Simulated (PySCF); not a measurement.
Run report: C2H2BCl3, NMR shielding calculation

The run: NMR shielding calculation of C2H2BCl3. Method and program: GIAO WP04/pcSseg-2 NMR shielding, non-relativistic, gas phase (PySCF 2.14.0).

The geometry comes from this level: PBE0-D3(BJ)/def2-SVP. Figures and captions count atoms from 1; the log counts them from 0 in places.

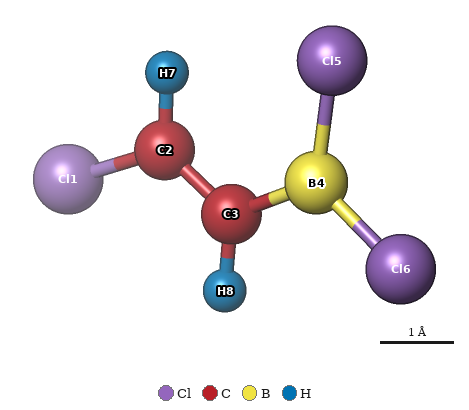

*The input geometry (ball-and-stick view, seen at a tilt; atoms are numbered from 1 in the order of the input).*

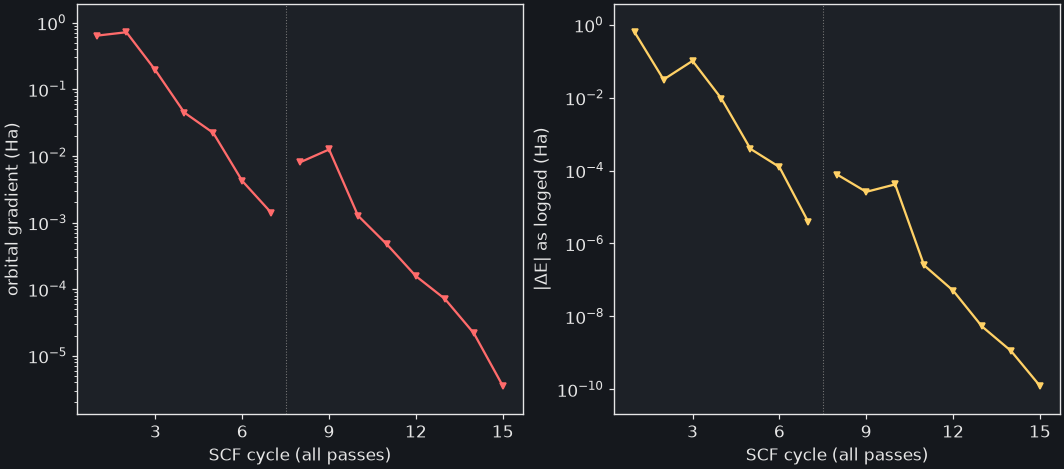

*Convergence of the self-consistent field: orbital gradient and size of the energy change against the SCF cycle. The dotted line marks the change from a coarse to the final integration grid.*

The first 7 cycles use a coarse grid, the final grid takes over at cycle 8, and the field converges after 15 cycles in all.

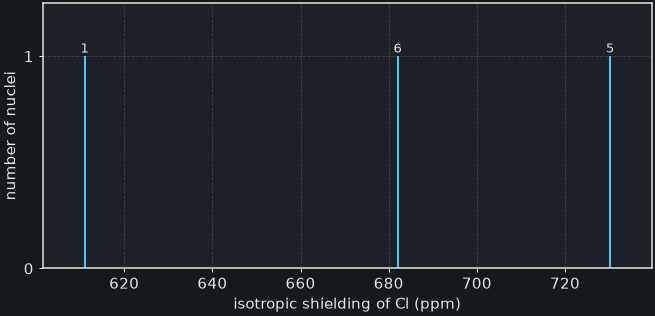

*Isotropic shieldings of the chlorine nuclei in this fixed geometry, labelled by atom number; shielding grows to the right, so chemical shift grows to the left.*

The least shielded is Cl1 (611.0 ppm), the most shielded Cl5 (730.2 ppm).

These pictures come from the run below.

### The input
```
{"job": {"kind": "nmr", "xc": "WP04", "basis": "pcSseg-2", "pop": false}, "charge": 0, "multiplicity": 1}
Cl     2.727741     0.260884    -0.742686
C      1.079288     0.494596    -0.346482
C      0.238236    -0.493085    -0.001430
B     -1.232524    -0.207378     0.344206
Cl    -1.889924     1.423317     0.338617
Cl    -2.304540    -1.529343     0.761880
H      0.765906     1.541802    -0.398444
H      0.615743    -1.519779     0.030507
```

The first line tells a small driver script what to run in PySCF; the rest is the geometry in Å.

Launched with:
```bash
OMP_NUM_THREADS=1 python <driver script> task.json out
```

### Output
```
coarse grid: 9376 points
cycle   1  E = -1498.1096376954  dE =  6.224e-01  |g| = 6.389e-01  |ddm| = 2.147e+00
cycle   2  E = -1498.0783206987  dE =  3.132e-02  |g| = 7.169e-01  |ddm| = 1.075e+00
cycle   3  E = -1498.1802162533  dE = -1.019e-01  |g| = 1.933e-01  |ddm| = 6.302e-01
cycle   4  E = -1498.1895798074  dE = -9.364e-03  |g| = 4.467e-02  |ddm| = 1.602e-01
cycle   5  E = -1498.1899732147  dE = -3.934e-04  |g| = 2.211e-02  |ddm| = 4.671e-02
cycle   6  E = -1498.1900981092  dE = -1.249e-04  |g| = 4.213e-03  |ddm| = 1.955e-02
cycle   7  E = -1498.1901019787  dE = -3.869e-06  |g| = 1.404e-03  |ddm| = 4.449e-03
final grid: 79608 points
cycle   8  E = -1498.2033287043  dE = -7.716e-05  |g| = 8.016e-03  |ddm| = 3.465e-02
cycle   9  E = -1498.2033027411  dE =  2.596e-05  |g| = 1.248e-02  |ddm| = 1.492e-02
cycle  10  E = -1498.2033443487  dE = -4.161e-05  |g| = 1.267e-03  |ddm| = 1.063e-02
cycle  11  E = -1498.2033445987  dE = -2.500e-07  |g| = 4.688e-04  |ddm| = 1.560e-03
cycle  12  E = -1498.2033446496  dE = -5.091e-08  |g| = 1.568e-04  |ddm| = 4.839e-04
cycle  13  E = -1498.2033446549  dE = -5.254e-09  |g| = 7.150e-05  |ddm| = 1.516e-04
cycle  14  E = -1498.2033446560  dE = -1.125e-09  |g| = 2.185e-05  |ddm| = 5.755e-05
cycle  15  E = -1498.2033446561  dE = -1.235e-10  |g| = 3.544e-06  |ddm| = 1.903e-05
converged SCF energy = -1498.2033446561

GIAO shielding tensors (ppm)
atom      isotropic    diamagn.    paramagn.     s11        s22        s33       span
  0 Cl     611.000    1149.962    -538.962    345.356    641.247    846.397    501.041
  1 C        0.595     252.524    -251.929   -110.058      5.477    106.366    216.424
  2 C       30.887     253.002    -222.114    -77.155     34.769    135.048    212.204
  3 B       36.656     193.520    -156.864     14.882     23.839     71.247     56.365
  4 Cl     730.188    1152.415    -422.228    453.096    833.293    904.174    451.078
  5 Cl     682.000    1151.044    -469.043    430.898    775.253    839.851    408.953
  6 H       23.973      30.335      -6.362     19.407     21.543     30.969     11.562
  7 H       25.269      30.829      -5.560     21.524     23.332     30.951      9.427
```

### Summary

```json
{"quantity": "outcome", "value": "converged"}
{"quantity": "total energy", "value": "−1498.203345 hartree"}
{"quantity": "HOMO", "value": "−9.27 eV"}
{"quantity": "LUMO", "value": "−4.44 eV"}
{"quantity": "dipole moment", "value": "0.97 D"}
{"quantity": "isotropic shielding, Cl", "value": "611.0 to 730.2 ppm"}
{"quantity": "isotropic shielding, C", "value": "0.6 to 30.9 ppm"}
{"quantity": "isotropic shielding, B", "value": "36.7 ppm"}
{"quantity": "isotropic shielding, H", "value": "24.0 to 25.3 ppm"}
{"quantity": "hardware", "value": "1 CPU thread, shared host"}
{"quantity": "wall time", "value": "49 s"}
{"quantity": "peak memory", "value": "1.1 GiB"}
```

Hardware: one thread of Arm Neoverse N1. The machine was shared with other jobs.
